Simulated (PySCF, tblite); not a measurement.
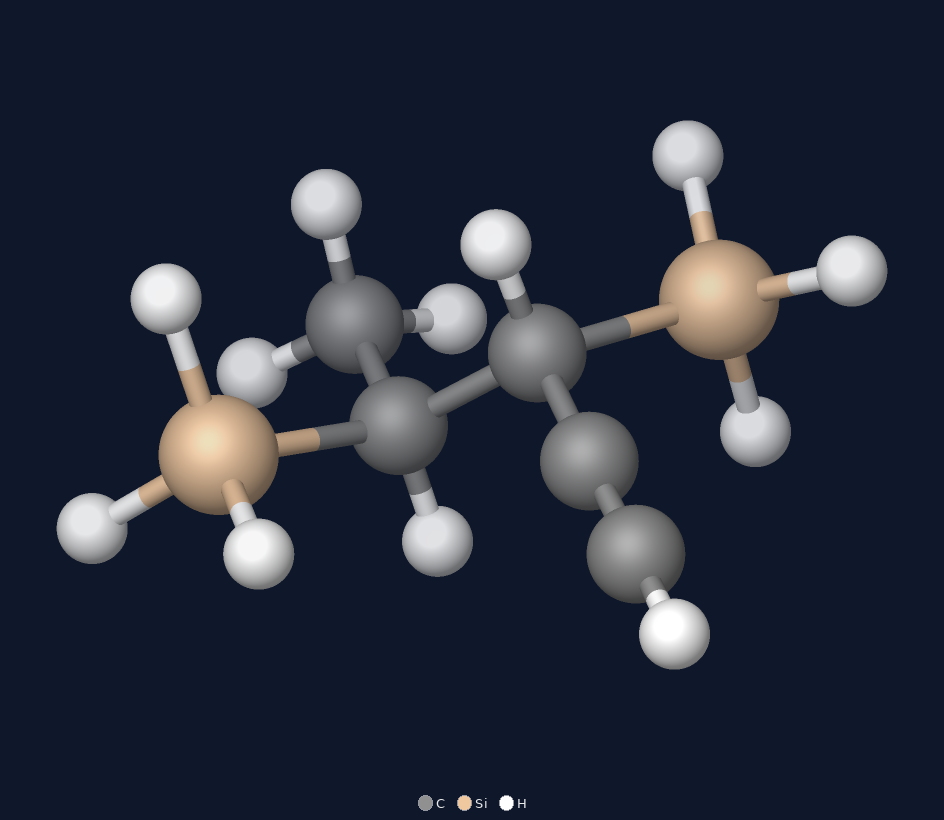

The geometry was computed by an optimisation with GFN2-xTB. A GFN2-xTB frequency run at this geometry shows a minimum.

Question: Count the atoms of each element.

Answer: C5H12Si2, 19 atoms: 5 carbon, 12 hydrogen and 2 silicon.

Question: Does it have rings?

Answer: It has no ring.

Question: How many bonds of each kind are drawn?

Answer: 6 C–H, 6 Si–H, 4 C–C, 2 C–Si.

Question: What is the point group of this geometry?

Answer: C1.

Question: Give a SMILES string for it.

Answer: C#C[C@@H]([SiH3])[C@H](C)[SiH3]

The parts below concern this one geometry. Atoms keep their numbers from picture to picture.

### Shape

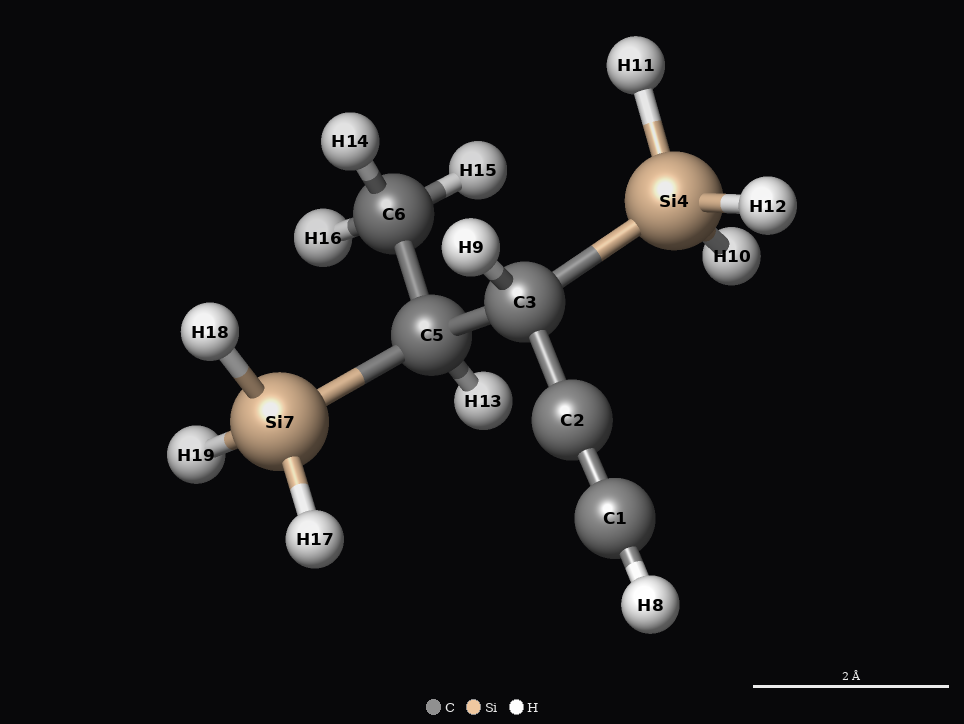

A GFN2-xTB frequency run at this geometry shows a minimum.

Question: What is the geometry at Si7?

Answer: Si7 has 4 neighbours (C5 at 1.91, H17 at 1.46, H18 at 1.47, H19 at 1.47 Å); the arrangement is tetrahedral.

Question: What is the geometry at C2?

Answer: C2 has 2 neighbours (C1 at 1.20, C3 at 1.44 Å); the arrangement is linear.

Question: What is the geometry at C1?

Answer: C1 has 2 neighbours (C2 at 1.20, H8 at 1.05 Å); the arrangement is linear.

Question: Describe the coordination of atom 5.

Answer: C5 has 4 neighbours (C3 at 1.54, C6 at 1.53, Si7 at 1.91, H13 at 1.10 Å); the arrangement is tetrahedral.

Question: What is the dihedral angle Si4–C3–C5–Si7?

Answer: 175° in size, that is anti.

### Dipole moment

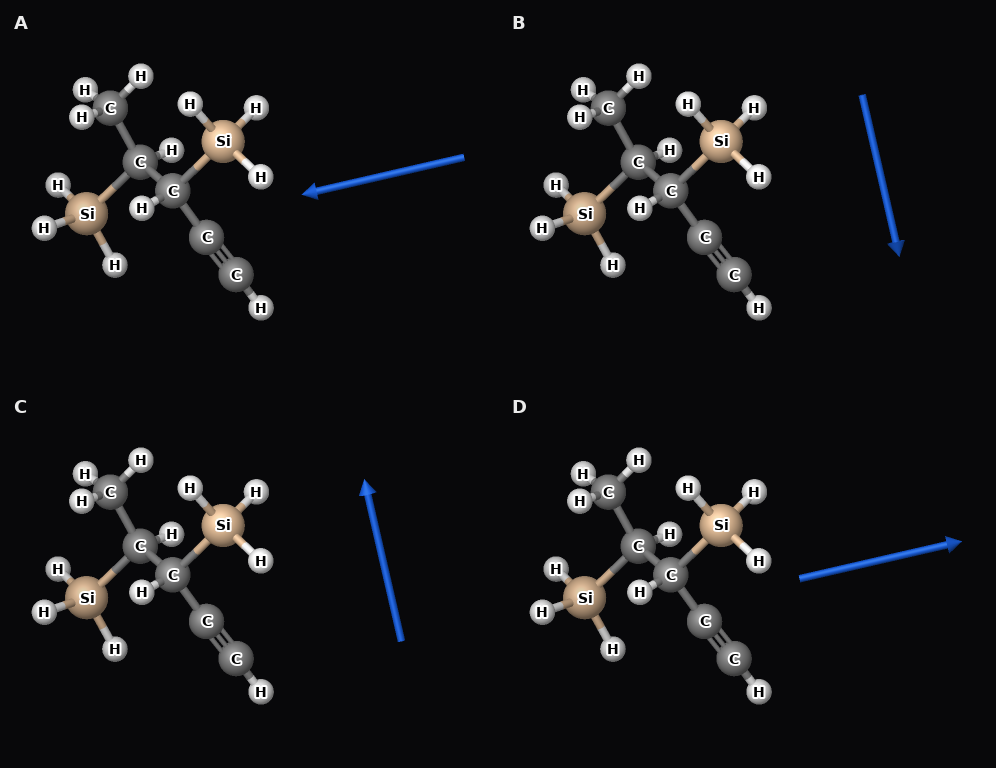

The same molecule four times, each with an arrow. A GFN2-xTB frequency run at this geometry shows a minimum. Level of theory: PBE0/pcSseg-1, gas phase (PySCF 2.14.0).

Question: Which arrow points along the dipole moment, from the negative to the positive end?

Answer: C. The dipole moment is 0.66 D.

### Charges

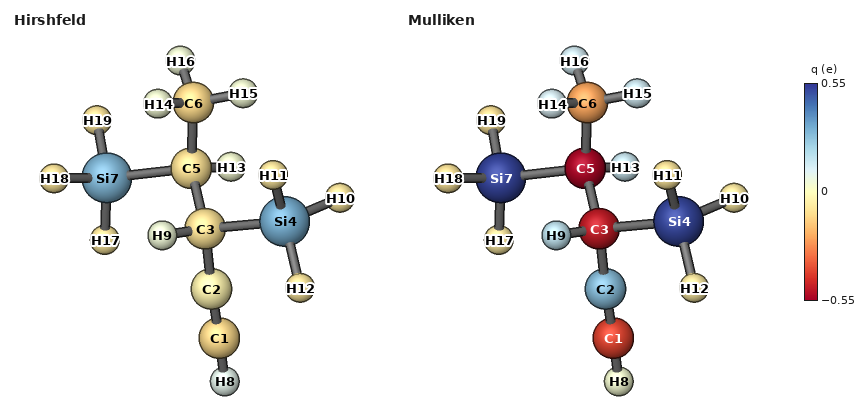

Atomic charges of one calculation by 2 schemes, on one colour scale. A GFN2-xTB frequency run at this geometry shows a minimum. Computed with PBE0/pcSseg-1 (PySCF 2.14.0).

Question: Which scheme gives the most polar picture (largest mean size of the charges)?

Answer: The Mulliken charges are the largest in size here.

Question: On which atom do the schemes disagree most?

Answer: On C5 (from −0.53 to −0.10 e).

List the charges (e), one line for each set of equivalent atoms.

```
atom  Hirshfeld  Mulliken
  C1      −0.12     −0.40
  C2      −0.04      0.29
  C3      −0.09     −0.49
 Si4       0.32      0.52
  C5      −0.10     −0.53
  C6      −0.12     −0.23
 Si7       0.30      0.52
  H8       0.09      0.04
  H9       0.05      0.18
 H10      −0.07     −0.06
 H11      −0.08     −0.08
 H12      −0.07     −0.06
 H13       0.04      0.15
 H14       0.04      0.12
 H15       0.04      0.14
 H16       0.04      0.13
 H17      −0.08     −0.06
 H18      −0.08     −0.08
 H19      −0.08     −0.09
```

### NMR shielding

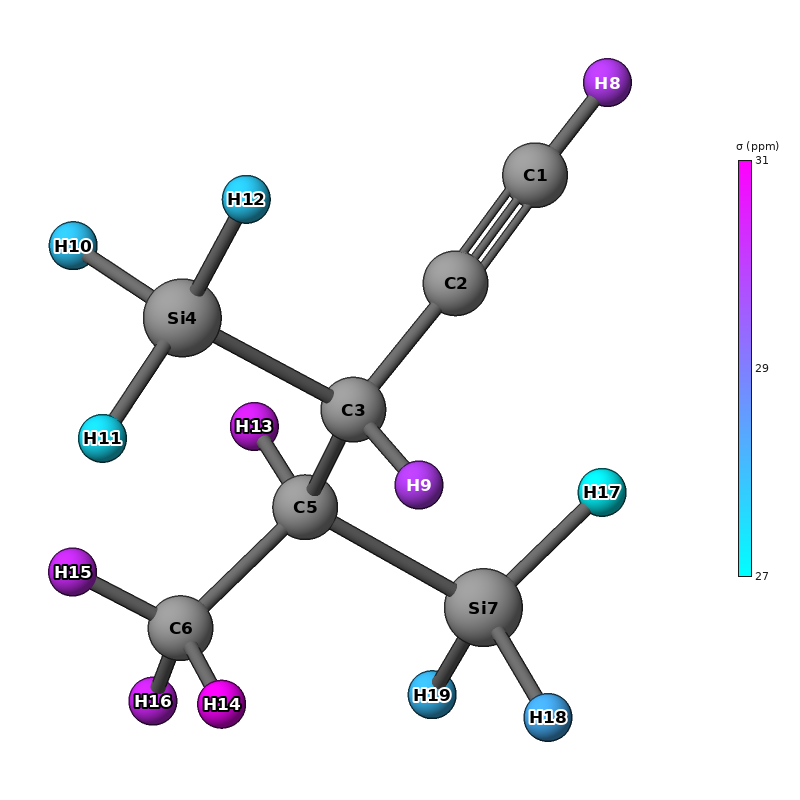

Atoms are coloured by their isotropic NMR shieldings (H only, the others grey). A GFN2-xTB frequency run at this geometry shows a minimum. Properties computed with GIAO PBE0/pcSseg-1 NMR shielding, non-relativistic, gas phase (PySCF 2.14.0).

Give the isotropic NMR shieldings of the H atoms atom by atom.

| atom | σ (ppm) |
| --- | --- |
| H8 | 30.00 |
| H9 | 29.96 |
| H10 | 27.81 |
| H11 | 27.42 |
| H12 | 27.70 |
| H13 | 30.47 |
| H14 | 30.93 |
| H15 | 30.28 |
| H16 | 30.36 |
| H17 | 27.12 |
| H18 | 28.16 |
| H19 | 27.96 |

Mulliken values depend strongly on the basis set and can even reverse the polarity of a bond. The geometry is semi-empirical. Around Si such bond lengths and angles can be off by a tenth of an ångström or more and by several degrees, and values that hang on the shape move with them.

Wall times with 19 atoms in the input: PBE0/pcSseg-1 NMR shielding in PySCF, 61 s, on one thread of Arm Neoverse N1. The hosts were shared with other jobs, which can slow a run.
